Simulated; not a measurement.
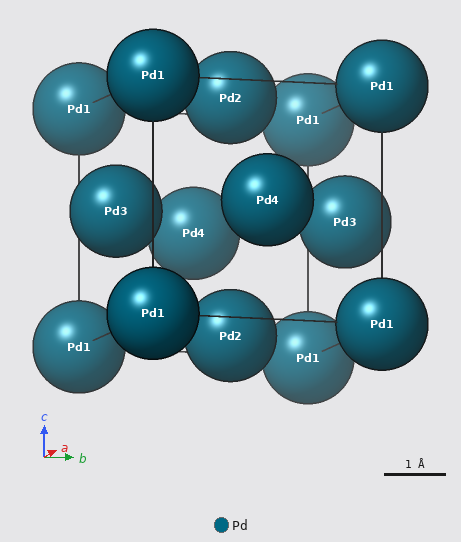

**Figure 1.** The structure (spheres-only view of the cell of the calculation, seen at an oblique angle; atoms are numbered from 1 in the order of the input).

# Run report: Pd, single-point calculation

System: Pd (4 atoms in the cell).
Method: DFT, PBE, all-electron LAPW, scalar-relativistic, no spin polarisation.

The structure was built on a prototype by a generator; it need not be a known phase. It belongs to a series of runs on one base structure; here: ground state by LAPW. Figures and captions count atoms from 1; the log counts them from 0 in places.

## Input file
```yaml
crystal:
  lattice:
    - [3.9469666398, 0.0, 0.0]
    - [0.0, 3.9469666398, 0.0]
    - [0.0, 0.0, 3.9469666398]
  atoms:
    - { symbol: Pd, position: [0.0, 0.0, 0.0] }
    - { symbol: Pd, position: [0.5, 0.5, 0.0] }
    - { symbol: Pd, position: [0.5, 0.0, 0.5] }
    - { symbol: Pd, position: [0.0, 0.5, 0.5] }
kpoints:
  mp_grid: { grid: [7, 7, 7] }
scf:
  occupations: { method: fermi_dirac, width: 0.0816 }
hamiltonian:
  xc: pbe
  pseudopotentials: { kind: all_electron, lapw: { basis_error: 0.001 } }
output:
  forces: true
  stress: true
  eigenvalues: true
```

Command:
```bash
dft run input.yaml --threads 1 --pin off --max-ram 2560MiB --backend cpu --events-out ev --progress --plain --runs-dir out
```

## Log
```
LAPW: plane waves up to 8.234 Å⁻¹, error target 1.0e-3 eV per atom; small_component_spin mean_spin; Pd in spheres of 1.395 Å, 28 of its electrons in bands, Dirac shells [] (how accurate: hamiltonian.pseudopotentials.lapw.basis_error, Limitations)
Engine: dft, x86_64-unknown-linux-gnu
Pseudopotentials: kind: all_electron
Pseudopotential: Pd, LAPW, valence charge 28, lapw/all_electron/scalar/gaussian/Pd, Koelling and Harmon's equation, gaussian nucleus
Functional definition: PBE
  parameter kappa = 0.804
  parameter beta = 0.06672455060314922
  exchange = pbe_x(kappa = kappa, mu = beta*pi^2/3)
  correlation = pbe_c(beta = beta)
Crystal: 4 atoms, lattice volume = 61.488 Å³
Basis set: ecut = 258.2926314821791 eV, 587 PW (Γ), exchange–correlation at level 2
Bands: 68, of which v1, the nominal top of the filled ones, is band 56 counted from 1 (55 counted from 0)
Symmetry: 192 space group operations
Space group: Fm-3m (ITA 225), of the structure as read, at distance tolerance 3.9e-5 Å
k-points: 20 of 343
Non-local potential: Pd, projectors of the file, none
Initial density: superposition of atomic densities (chi_scale 0.1, normalization cell)
Initial wavefunctions: plane waves of lowest kinetic energy (no species holds an atomic orbital)
Functional: x = pbe(κ = 0.804, μ = 0.2195149727645171), c = pbe(β = 0.06672455060314922)
iter 1 solved again at ethr=7.27e-4 eV; its pass at ethr=1.00e-1 eV (dr2=8.15e-1 eV) is discarded
SCF iter   1: F=—  HF=-549230.560881 eV  |F-HF|=—  |Δ(HF+E_count)|=         —  Δρ=4.80e-2  dr2=8.16e-1  ethr=7.27e-4  ⟨swp⟩=2.4  Hψ=8541  notcnv=0
preconditioner: auto → Kerker (q_TF=auto, 3.015 Å⁻¹)  [metal: Δε(μ)=0.028 eV  Ē_g=11.075 eV  σ=0.082 eV  W_gap=0.08  n_scr=26 (ndim 8)  ℏωp=29.9 eV  f_vac=0.008  D(μ)=8.71/eV (n_scr^D=146)]
iter 2 solved again at ethr=1.08e-5 eV; its pass at ethr=7.27e-4 eV (dr2=1.21e-2 eV) is discarded
SCF iter   2: F=—  HF=-549227.604781 eV  |F-HF|=—  |Δ(HF+E_count)|=    2.96e0  Δρ=4.59e-3  dr2=1.21e-2  ethr=1.08e-5  ⟨swp⟩=2.0  Hψ=6595  notcnv=0
SCF iter   3: F=—  HF=-549226.822140 eV  |F-HF|=—  |Δ(HF+E_count)|=   7.83e-1  Δρ=1.24e-2  dr2=7.60e-2  ethr=1.08e-5  ⟨swp⟩=3.0  Hψ=4515  notcnv=0
SCF iter   4: F=—  HF=-549226.788538 eV  |F-HF|=—  |Δ(HF+E_count)|=         —  Δρ=5.05e-3  dr2=1.65e-2  ethr=1.08e-5  ⟨swp⟩=2.6  Hψ=3940  notcnv=0
the basis was enlarged: its passes take 398.2 KiB over the memory plan, 1 of 1 planned eigensolver slots
SCF iter   5: F=—  HF=-549226.791684 eV  |F-HF|=—  |Δ(HF+E_count)|=   3.15e-3  Δρ=1.47e-3  dr2=1.55e-3  ethr=1.08e-5  ⟨swp⟩=2.5  Hψ=3651  notcnv=0
SCF iter   6: F=—  HF=-549226.791771 eV  |F-HF|=—  |Δ(HF+E_count)|=   8.75e-5  Δρ=2.58e-4  dr2=2.51e-5  ethr=1.39e-6  ⟨swp⟩=2.0  Hψ=3926  notcnv=0
SCF iter   7: F=—  HF=-549226.791777 eV  |F-HF|=—  |Δ(HF+E_count)|=   5.20e-6  Δρ=4.65e-5  dr2=8.00e-7  ethr=2.24e-8  ⟨swp⟩=2.5  Hψ=3936  notcnv=0
SCF iter   8: F=-549226.791777 eV  HF=-549226.791777 eV  |F-HF|=3.49e-9  |Δ(HF+E_count)|=   3.98e-7  Δρ=7.21e-6  dr2=2.36e-8  ethr=7.15e-10  ⟨swp⟩=3.0  Hψ=3966  notcnv=0
SCF 1 converged in 8 iterations: F = -549226.791777 eV  dr2 = 2.36e-8
SCF converged after 8 iterations
Free energy (F): -549226.791777 eV
Harris-Foulkes:  -549226.791777 eV  (|F-HF|=3.49e-9)
Internal energy: -549226.580039 eV  (E = F + TS)
E sigma→0 (E₀):  -549226.685908 eV
Entropy (-TS):   -0.211738 eV (-52.935 meV/atom)
Fermi energy:    20.374917 eV
--- Per-component energies (eV) ---
  E_band       = -12650.627862
  E_kinetic    = 573184.581604
  E_xc         = -15689.981586
  E_electrostatic = -1106721.180057  (all electrons and nuclei)
  E_smearing   = -0.211738  (= −TS)
  E_closure    = 0.000000  (closes the sum)
  E_atoms      = -549211.848337  (free atoms, spherical and without spin; not in F)
  Σ components = -549226.791777   (vs F -549226.791777, Δ=0.00e0)
  Basis errors (estimates in eV, not in F): energy 2.0e-4 per atom: plane waves 1.7e-4 (1.2e-4 summed), levels above the bands 3.0e-71, relativity 7.1e-8, radial functions 2.9e-5, core shells 3.5e-8; eigenvalues (radial functions only) 7.5e-7; not estimated: angular momenta, meshes, grids; target (lapw.basis_error) 1.0e-3; muffin-tin radii Pd 1.395 Å
--- Forces (eV/Å), atoms counted from 1 ---
  atom   1  Pd    -0.00000000     0.00000000    -0.00000000
  atom   2  Pd    -0.00000000    -0.00000000     0.00000000
  atom   3  Pd    -0.00000000    -0.00000000     0.00000000
  atom   4  Pd    -0.00000000     0.00000000     0.00000000
  max |Σ_I F_I| component: 2.83e-30 eV/Å
--- Stress (GPa, compression-positive) ---
       -0.182191       0.000000      -0.000000
        0.000000      -0.182191       0.000000
       -0.000000       0.000000      -0.182191
  P = ⅓ Tr σ = -0.1822 GPa (-1.822 kbar)
--- Band table (eV; the first three rows and the last of 20) ---
  k-point 0: bands = ["-303.8678", "-303.8678", "-303.8678", "-303.8678", "-303.8678", "-303.8678", "-303.8678", "-303.8678", "-303.8678", "-303.8678", "-303.8678", "-303.8678", "-303.8482", "-303.8482", "-303.8482", "-303.8482", "-303.8482", "-303.8482", "-303.8482", "-303.8482", "-63.6427", "-63.5828", "-63.5828", "-63.5828", "-29.5087", "-29.5087", "-29.5087", "-29.3066", "-29.3066", "-29.3066", "-29.3066", "-29.3066", "-29.3066", "-29.1734", "-29.1734", "-29.1734", "13.5138", "15.2933", "15.2933", "15.2933", "15.5663", "15.5663", "15.5663", "17.6965", "17.6965", "17.6965", "19.2029", "19.2029", "20.3011", "20.3011", "20.3011", "20.6248", "20.6248", "20.6248", "20.6248", "20.6248", "20.6248", "23.6958", "23.6958", "23.6958", "30.6946", "30.6946", "30.6946", "33.3027", "33.3027", "33.3027", "33.3027", "33.3027"]
  k-point 1: bands = ["-303.8678", "-303.8678", "-303.8678", "-303.8678", "-303.8678", "-303.8678", "-303.8678", "-303.8678", "-303.8678", "-303.8678", "-303.8678", "-303.8678", "-303.8482", "-303.8482", "-303.8482", "-303.8482", "-303.8482", "-303.8482", "-303.8482", "-303.8482", "-63.6397", "-63.5857", "-63.5828", "-63.5828", "-29.4988", "-29.4988", "-29.4928", "-29.3167", "-29.3167", "-29.3070", "-29.3070", "-29.3000", "-29.3000", "-29.1907", "-29.1800", "-29.1800", "13.7520", "15.4008", "15.4426", "15.4426", "15.6560", "15.7013", "15.7013", "17.5705", "17.8019", "17.8019", "19.0742", "19.2532", "19.9405", "19.9405", "20.1233", "20.1233", "20.2422", "20.4141", "20.4141", "20.6252", "20.6252", "22.6248", "24.5483", "24.5483", "30.6480", "30.6480", "32.0616", "32.8367", "32.8367", "32.8584", "32.8584", "33.7781"]
  k-point 2: bands = ["-303.8678", "-303.8678", "-303.8678", "-303.8678", "-303.8678", "-303.8678", "-303.8678", "-303.8678", "-303.8678", "-303.8678", "-303.8678", "-303.8678", "-303.8482", "-303.8482", "-303.8482", "-303.8482", "-303.8482", "-303.8482", "-303.8482", "-303.8482", "-63.6314", "-63.5941", "-63.5827", "-63.5827", "-29.4710", "-29.4710", "-29.4478", "-29.3449", "-29.3449", "-29.3081", "-29.3081", "-29.2816", "-29.2816", "-29.2387", "-29.1986", "-29.1986", "14.4221", "15.6609", "15.8320", "15.8320", "15.9143", "16.1037", "16.1037", "17.2320", "18.1115", "18.1115", "18.7569", "18.7658", "18.7658", "19.3963", "19.6640", "19.6640", "19.8817", "19.8817", "20.0799", "20.6260", "20.6260", "20.6837", "26.2136", "26.2136", "30.5293", "30.5293", "31.6122", "31.6122", "32.1176", "32.1176", "34.8275", "35.0848"]
  k-point 19: bands = ["-303.8678", "-303.8678", "-303.8678", "-303.8678", "-303.8678", "-303.8678", "-303.8678", "-303.8678", "-303.8678", "-303.8678", "-303.8678", "-303.8678", "-303.8482", "-303.8482", "-303.8482", "-303.8482", "-303.8482", "-303.8482", "-303.8482", "-303.8482", "-63.5999", "-63.5969", "-63.5969", "-63.5969", "-29.5201", "-29.5201", "-29.5201", "-29.5102", "-29.2355", "-29.2355", "-29.2355", "-29.2288", "-29.2288", "-29.2288", "-29.2222", "-29.2222", "15.3953", "15.4847", "15.4847", "15.4847", "17.5627", "17.5627", "17.5627", "17.6933", "17.6933", "17.7619", "17.7619", "17.7619", "19.6044", "19.6044", "19.6044", "20.2109", "20.2109", "20.3377", "20.3377", "20.3377", "20.6631", "22.1618", "22.1618", "22.1618", "27.4808", "27.4808", "27.4808", "28.3883", "36.8329", "36.8329", "36.8329", "36.9055"]
```

## Results in brief

```tsv
quantity	value
outcome	converged
space group (tolerance 0.01 Å)	Fm-3m (225)
electrons in bands (core shells apart)	112
free energy	−549226.7918 eV
Fermi energy	20.375 eV
pressure	−0.18 GPa
largest force (length of the vector)	under 0.001 eV/Å
hardware	1 thread of Intel Xeon (Sapphire Rapids), 64 GiB of memory available, shared host
wall time	18 s
peak memory	0.46 GiB
```
